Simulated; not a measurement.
# How the atoms of SbAs vibrate

SbAs, hexagonal, space group P6₃mc (No. 186), a = 4.864 Å and c = 6.010 Å. Drawn are two of the zone-centre modes. The arrows give direction and relative size of each atom's displacement. Modes computed with PBEsol by linear response, at the computed lattice constants.

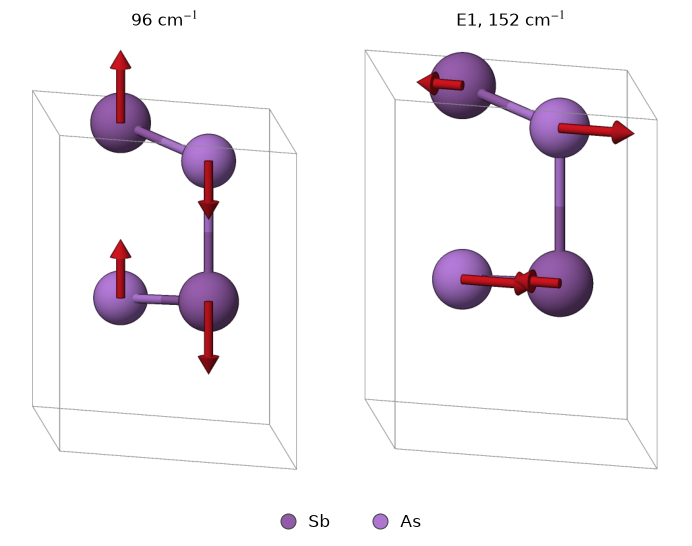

The mode at 96 cm⁻¹: Sb has 71 % of the kinetic energy. The E1 mode at 152 cm⁻¹ is twofold, so the motion can also point elsewhere; in it As has 62 % of the kinetic energy.

Away from the zone centre this structure has imaginary frequencies with PBEsol, so it isn't stable at this level.

This is a hypothetical crystal: its structure was drawn up for calculations, not measured.

Measured cost: 2.9 min on 4 threads of Arm Neoverse V1, shared host (DFPT phonons, PBEsol, SbAs, 4 atoms, k-mesh 12×12×6, cutoff 420 eV).
